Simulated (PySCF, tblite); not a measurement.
# C4H11AsSSi2: geometry, infrared bands and NMR shifts

Wanted: the infrared bands and NMR shifts of C4H11AsSSi2 (`CC#C[SiH2]S[Si@H](C)[AsH2]`), by calculation.

Programs: tblite 0.8.0 and PySCF 2.14.0, with density-fitted response routines of our own. Each step states its level of theory. These are calculated values for one molecule in the gas phase, unless marked as measured. Atoms count from 0, in the outputs and in this text.

## (1) The starting structure

19 atoms, charge 0, multiplicity 1; geometry from: force field or distance geometry start.

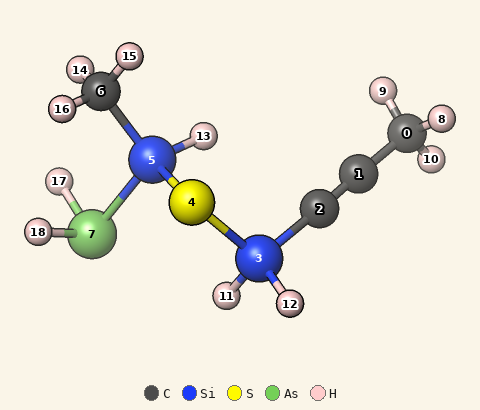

As it starts; carbon dark grey, silicon blue, sulfur yellow, arsenic green, hydrogen pink, atoms numbered.

## (2) Geometry optimisation with GFN2-xTB

Job settings and geometry (Å):

```
{"job": {"kind": "relax", "xc": "GFN2-xTB", "basis": "xTB"}, "charge": 0, "multiplicity": 1}
C      3.830300     0.433300    -1.322900
C      2.864000     0.299600    -0.231100
C      2.091400     0.175200     0.687300
Si     0.888200     0.011300     2.032800
S     -0.862300     1.182200     1.638200
Si    -1.503800    -0.067500    -0.001300
C     -2.862700     0.801700    -0.935400
As    -2.298900    -2.078400     0.826900
H      4.358500     1.402200    -1.227800
H      3.273300     0.403100    -2.283800
H      4.553600    -0.395900    -1.285500
H      0.522000    -1.414700     2.206000
H      1.503800     0.483400     3.295700
H     -0.377300    -0.318300    -0.923900
H     -3.202400     0.166700    -1.770600
H     -2.487900     1.764100    -1.316100
H     -3.714700     0.991300    -0.244200
H     -2.989600    -2.433700    -0.540800
H     -3.595400    -1.396500     1.389100
```

On the command line:

```console
$ OMP_NUM_THREADS=1 python probes_run.py task.json out
```

The driver reads the jobs from task.json and runs them one after another.

Output:

```text
step      E/eV     max force
  0    -631.91255    1.305
  1    -632.00626    0.651
  2    -632.05286    1.413
  3    -632.05639    2.205
  4    -632.08723    0.376
  5    -632.10206    0.321
  6    -632.11566    0.524
  7    -632.12229    0.340
  8    -632.12588    0.120
  9    -632.12761    0.139
 10    -632.12982    0.189
 11    -632.13265    0.194
 12    -632.13568    0.165
 13    -632.13811    0.135
 14    -632.14012    0.107
 15    -632.14214    0.132
 16    -632.14434    0.133
 17    -632.14609    0.092
 18    -632.14724    0.074
 19    -632.14826    0.075
 20    -632.14947    0.103
 21    -632.15076    0.102
 22    -632.15190    0.106
 23    -632.15286    0.090
 24    -632.15381    0.097
 25    -632.15474    0.082
 26    -632.15544    0.059
 27    -632.15589    0.059
 28    -632.15628    0.056
 29    -632.15675    0.056
 30    -632.15720    0.054
 31    -632.15749    0.034
 32    -632.15765    0.031
 33    -632.15780    0.033
 34    -632.15803    0.060
 35    -632.15836    0.076
 36    -632.15869    0.062
 37    -632.15892    0.027
 38    -632.15905    0.022
 39    -632.15916    0.028
 40    -632.15927    0.035
 41    -632.15937    0.026
 42    -632.15946    0.019
 43    -632.15954    0.023
 44    -632.15966    0.029
 45    -632.15980    0.033
 46    -632.15992    0.028
 47    -632.15998    0.016
 48    -632.16001    0.014
 49    -632.16004    0.018
 50    -632.16009    0.023
 51    -632.16014    0.017
 52    -632.16018    0.015
 53    -632.16022    0.015
 54    -632.16027    0.027
 55    -632.16033    0.032
 56    -632.16039    0.022
 57    -632.16043    0.013
 58    -632.16046    0.014
 59    -632.16051    0.026
 60    -632.16057    0.034
 61    -632.16067    0.032
 62    -632.16077    0.024
 63    -632.16084    0.019
 64    -632.16090    0.022
 65    -632.16097    0.023
 66    -632.16106    0.022
 67    -632.16120    0.031
 68    -632.16134    0.026
 69    -632.16148    0.031
 70    -632.16164    0.030
 71    -632.16186    0.036
 72    -632.16216    0.047
 73    -632.16245    0.036
 74    -632.16263    0.023
 75    -632.16272    0.024
 76    -632.16280    0.024
 77    -632.16290    0.025
 78    -632.16303    0.030
 79    -632.16316    0.021
 80    -632.16326    0.021
 81    -632.16335    0.025
 82    -632.16345    0.025
 83    -632.16352    0.021
 84    -632.16359    0.017
 85    -632.16367    0.026
 86    -632.16379    0.031
 87    -632.16394    0.036
 88    -632.16409    0.024
 89    -632.16421    0.027
 90    -632.16433    0.030
 91    -632.16452    0.053
 92    -632.16487    0.072
 93    -632.16519    0.060
 94    -632.16545    0.032
 95    -632.16562    0.029
 96    -632.16582    0.044
 97    -632.16604    0.049
 98    -632.16620    0.042
 99    -632.16629    0.022
100    -632.16637    0.021
101    -632.16645    0.022
102    -632.16654    0.025
103    -632.16664    0.022
104    -632.16675    0.022
105    -632.16684    0.018
106    -632.16690    0.029
107    -632.16695    0.065
108    -632.16700    0.019
109    -632.16705    0.027
110    -632.16709    0.026
111    -632.16714    0.019
112    -632.16720    0.027
113    -632.16730    0.034
114    -632.16741    0.041
115    -632.16751    0.027
116    -632.16759    0.020
117    -632.16767    0.023
118    -632.16778    0.043
119    -632.16795    0.054
120    -632.16817    0.041
121    -632.16833    0.028
122    -632.16843    0.026
123    -632.16852    0.028
124    -632.16863    0.035
125    -632.16880    0.044
126    -632.16895    0.040
127    -632.16902    0.045
128    -632.16919    0.027
129    -632.16928    0.018
130    -632.16942    0.026
131    -632.16956    0.030
132    -632.16970    0.031
133    -632.16980    0.025
134    -632.16988    0.020
135    -632.16998    0.027
136    -632.17011    0.038
137    -632.17034    0.044
138    -632.17066    0.050
139    -632.17105    0.043
140    -632.17120    0.074
141    -632.17181    0.067
142    -632.17220    0.059
143    -632.17275    0.111
144    -632.17345    0.075
145    -632.17410    0.071
146    -632.17379    0.203
147    -632.17577    0.070
148    -632.17652    0.045
149    -632.17712    0.116
150    -632.17793    0.052
151    -632.17882    0.036
152    -632.17989    0.087
153    -632.18040    0.046
154    -632.18116    0.077
155    -632.18208    0.053
156    -632.18236    0.125
157    -632.18303    0.188
158    -632.18451    0.146
159    -632.18525    0.059
160    -632.18615    0.080
161    -632.18687    0.049
162    -632.18717    0.110
163    -632.18776    0.077
164    -632.18924    0.056
165    -632.19017    0.060
166    -632.19078    0.056
167    -632.19140    0.065
168    -632.19196    0.043
169    -632.19223    0.054
170    -632.19250    0.037
171    -632.19276    0.040
172    -632.19307    0.037
173    -632.19336    0.040
174    -632.19362    0.028
175    -632.19377    0.045
176    -632.19389    0.030
177    -632.19397    0.029
178    -632.19408    0.033
179    -632.19414    0.019
180    -632.19423    0.019
181    -632.19428    0.015
182    -632.19432    0.014
183    -632.19435    0.015
184    -632.19439    0.013
185    -632.19442    0.012
186    -632.19444    0.012
187    -632.19447    0.012
188    -632.19449    0.014
189    -632.19452    0.012
190    -632.19457    0.013
191    -632.19462    0.014
192    -632.19468    0.016
193    -632.19474    0.017
194    -632.19480    0.018
195    -632.19487    0.019
196    -632.19496    0.021
197    -632.19506    0.032
198    -632.19522    0.043
199    -632.19544    0.051
200    -632.19572    0.043
201    -632.19605    0.044
202    -632.19645    0.034
203    -632.19682    0.045
204    -632.19719    0.060
205    -632.19748    0.066
206    -632.19770    0.038
207    -632.19788    0.043
208    -632.19809    0.037
209    -632.19844    0.038
210    -632.19860    0.031
211    -632.19878    0.027
212    -632.19890    0.044
213    -632.19901    0.042
214    -632.19910    0.025
215    -632.19916    0.016
216    -632.19921    0.022
217    -632.19926    0.021
218    -632.19931    0.029
219    -632.19935    0.016
220    -632.19939    0.014
221    -632.19943    0.013
222    -632.19947    0.014
223    -632.19951    0.017
224    -632.19955    0.017
225    -632.19960    0.017
226    -632.19964    0.020
227    -632.19969    0.020
228    -632.19975    0.023
229    -632.19985    0.027
230    -632.19999    0.036
231    -632.20015    0.027
232    -632.20030    0.035
233    -632.20045    0.034
234    -632.20064    0.030
235    -632.20089    0.040
236    -632.20106    0.027
237    -632.20117    0.023
238    -632.20125    0.022
239    -632.20136    0.028
240    -632.20149    0.033
241    -632.20162    0.030
242    -632.20171    0.026
243    -632.20178    0.021
244    -632.20184    0.016
245    -632.20191    0.018
246    -632.20196    0.015
247    -632.20199    0.010
248    -632.20201    0.011
249    -632.20203    0.010
250    -632.20205    0.012
251    -632.20208    0.011
252    -632.20210    0.012
253    -632.20213    0.012
254    -632.20216    0.012
255    -632.20219    0.013
256    -632.20222    0.014
257    -632.20227    0.016
258    -632.20231    0.014
259    -632.20234    0.011
260    -632.20235    0.007
```

It took 5.2 s on 1 thread of Arm Neoverse N1, shared host; peak memory 0.18 GiB.

The steps of the relaxation: (not every step is listed)

| step | energy from step 0 (eV) | largest force (eV/Å) |
| --- | --- | --- |
| 0 | 0.0000 | 1.3046 |
| 1 | -0.0937 | 0.6509 |
| 2 | -0.1403 | 1.4132 |
| 3 | -0.1438 | 2.2050 |
| 4 | -0.1747 | 0.3765 |
| 5 | -0.1895 | 0.3210 |
| 6 | -0.2031 | 0.5243 |
| 7 | -0.2097 | 0.3404 |
| 8 | -0.2133 | 0.1198 |
| 32 | -0.2451 | 0.0308 |
| 56 | -0.2478 | 0.0220 |
| 80 | -0.2507 | 0.0213 |
| 104 | -0.2542 | 0.0220 |
| 128 | -0.2566 | 0.0271 |
| 152 | -0.2673 | 0.0871 |
| 176 | -0.2813 | 0.0299 |
| 200 | -0.2832 | 0.0425 |
| 224 | -0.2870 | 0.0173 |
| 248 | -0.2895 | 0.0108 |
| 255 | -0.2896 | 0.0130 |
| 256 | -0.2897 | 0.0145 |
| 257 | -0.2897 | 0.0163 |
| 258 | -0.2898 | 0.0140 |
| 259 | -0.2898 | 0.0114 |
| 260 | -0.2898 | 0.0067 |

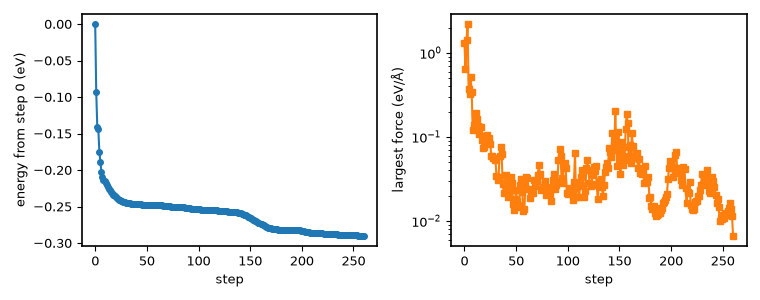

Energy and force, step by step.

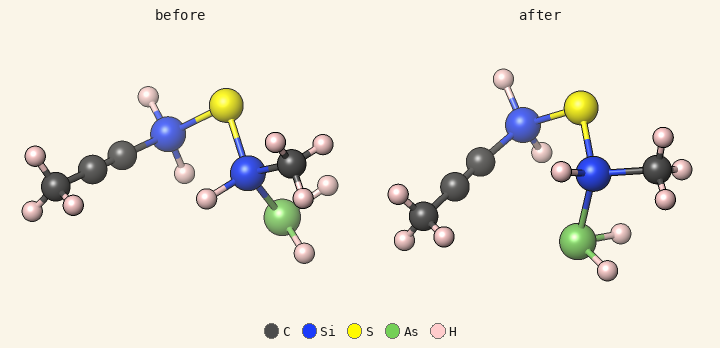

The geometry before (left) and after (right).

Close pairs (by a distance rule), those that changed most:

| bond | before (Å) | after (Å) | change (Å) |
| --- | --- | --- | --- |
| As7–H17 | 1.573 | 1.504 | -0.069 |
| As7–H18 | 1.569 | 1.501 | -0.068 |
| Si5–C6 | 1.864 | 1.903 | +0.039 |
| C2–Si3 | 1.812 | 1.843 | +0.030 |
| Si3–H12 | 1.482 | 1.455 | -0.028 |
| C6–H16 | 1.113 | 1.088 | -0.026 |
| Si5–As7 | 2.316 | 2.340 | +0.025 |
| C0–H9 | 1.111 | 1.090 | -0.021 |

The next job starts from the end point, and lists it.

## (3) Harmonic vibrations with GFN2-xTB

Job settings and geometry (Å):

```
{"job": {"kind": "ir", "xc": "GFN2-xTB", "basis": "xTB"}, "charge": 0, "multiplicity": 1}
C      3.425759    -0.277099    -1.226703
C      2.595319    -0.038377    -0.069220
C      1.920094     0.161974     0.910199
Si     0.787847     0.476186     2.329950
S     -0.972167     1.469780     1.592619
Si    -1.379131     0.431559    -0.269323
C     -3.225791     0.743921    -0.606516
As    -0.788725    -1.832828    -0.240596
H      4.080120     0.577529    -1.398174
H      2.798652    -0.427735    -2.105864
H      4.035726    -1.166351    -1.069430
H      0.373691    -0.811261     2.899185
H      1.347031     1.413076     3.291848
H     -0.578322     1.151940    -1.275883
H     -3.499176     0.346738    -1.580494
H     -3.463845     1.802848    -0.592502
H     -3.847251     0.256676     0.141236
H     -1.692765    -2.092662    -1.413922
H     -1.926870    -2.176665     0.676128
```

Output:

```text
mode    cm-1     km/mol
  1       7.2      0.06
  2      24.5      1.56
  3      30.2      0.07
  4      52.5      0.73
  5      60.3      1.32
  6      73.4      1.94
  7     103.3      0.14
  8     130.5      3.72
  9     131.6      2.54
 10     140.5      4.86
 11     165.9      5.91
 12     225.8     13.27
 13     304.6      0.27
 14     320.1      0.59
 15     326.9     13.45
 16     461.0     25.30
 17     478.2     55.91
 18     486.7    203.48
 19     559.2     19.10
 20     572.3     72.00
 21     579.9     49.64
 22     619.9     97.51
 23     651.6     10.00
 24     682.3    118.37
 25     704.8    348.77
 26     744.1    195.43
 27     749.0    105.59
 28     814.8    179.98
 29     822.4     83.62
 30    1008.1    152.45
 31    1013.3      9.29
 32    1014.8      3.10
 33    1107.1      2.43
 34    1358.5     14.27
 35    1380.2      7.18
 36    1443.7      7.59
 37    1444.8      6.71
 38    1471.0      0.26
 39    1473.6      2.31
 40    1900.0    755.03
 41    1915.9    450.41
 42    2144.5    274.03
 43    2200.9    288.32
 44    2314.9    238.88
 45    2327.8    228.37
 46    2998.3     14.98
 47    3004.8     12.01
 48    3009.4     16.92
 49    3019.9     22.23
 50    3026.0     22.53
 51    3044.6     14.34
```

Run time: 2 s. Hardware: 1 thread of Arm Neoverse N1, shared host; peak memory 0.18 GiB.

The strongest bands and the atoms that carry them (share of the mass-weighted mode):

| cm⁻¹ | km/mol | atoms |
| --- | --- | --- |
| 487 | 203.5 | Si5 30 %, S4 29 %, H12 15 % |
| 705 | 348.8 | H11 32 %, H12 26 %, Si3 11 %, H13 10 % |
| 1900 | 755.0 | H17 96 % |
| 1916 | 450.4 | H18 96 % |
| 2144 | 274.0 | H13 97 % |
| 2201 | 288.3 | H11 96 % |
| 2315 | 238.9 | C1 52 %, C2 46 % |
| 2328 | 228.4 | H12 96 % |

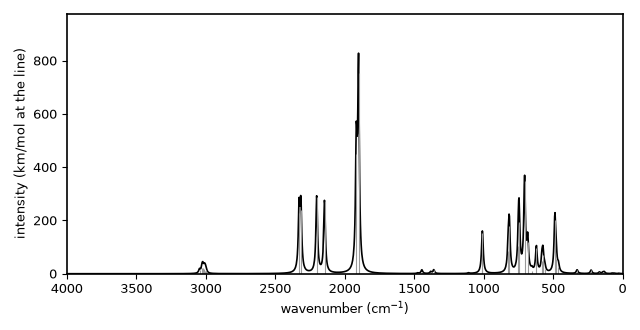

The infrared spectrum from these modes, unscaled. Lines are broadened to a width of 14 cm⁻¹ (Lorentzian).

[end of part 1 of 2]
